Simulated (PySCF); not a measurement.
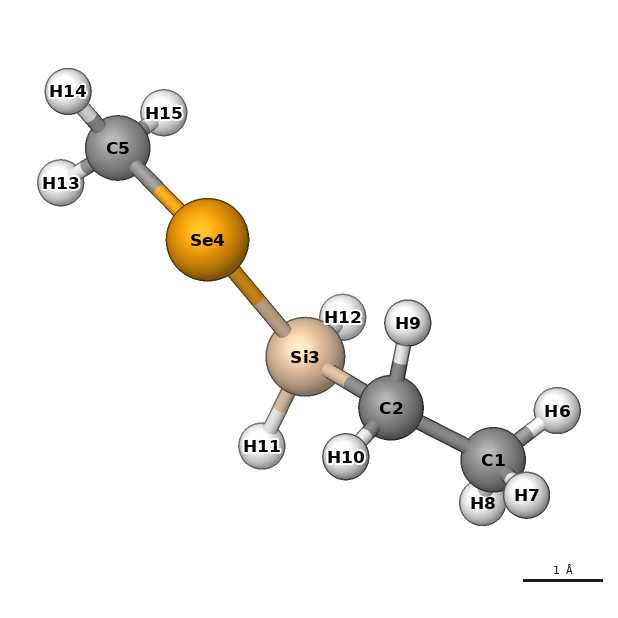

Atoms carry their numbers in the input. Geometry: a frame of a GFN2-xTB molecular-dynamics simulation, not a minimum.

Give these bond angles: C1–C2–Si3, C1–C2–H9, C2–C1–H6, C2–C1–H8, C2–Si3–Se4, C2–Si3–H11, C2–Si3–H12, Si3–C2–H9, Se4–Si3–H12, Se4–C5–H13, Se4–C5–H14, Se4–C5–H15.

```json
{"angle": "C1–C2–Si3", "degrees": "111.9"}
{"angle": "C1–C2–H9", "degrees": "111.6"}
{"angle": "C2–C1–H6", "degrees": "120.2"}
{"angle": "C2–C1–H8", "degrees": "114.1"}
{"angle": "C2–Si3–Se4", "degrees": "95.6"}
{"angle": "C2–Si3–H11", "degrees": "110.7"}
{"angle": "C2–Si3–H12", "degrees": "125.6"}
{"angle": "Si3–C2–H9", "degrees": "94.2"}
{"angle": "Se4–Si3–H12", "degrees": "117.3"}
{"angle": "Se4–C5–H13", "degrees": "119.9"}
{"angle": "Se4–C5–H14", "degrees": "113.8"}
{"angle": "Se4–C5–H15", "degrees": "111.7"}
```

The PBE0/pcSseg-1 NMR shielding run behind this (15 atoms in its input) took 61 s of wall time on one thread (processor not recorded).
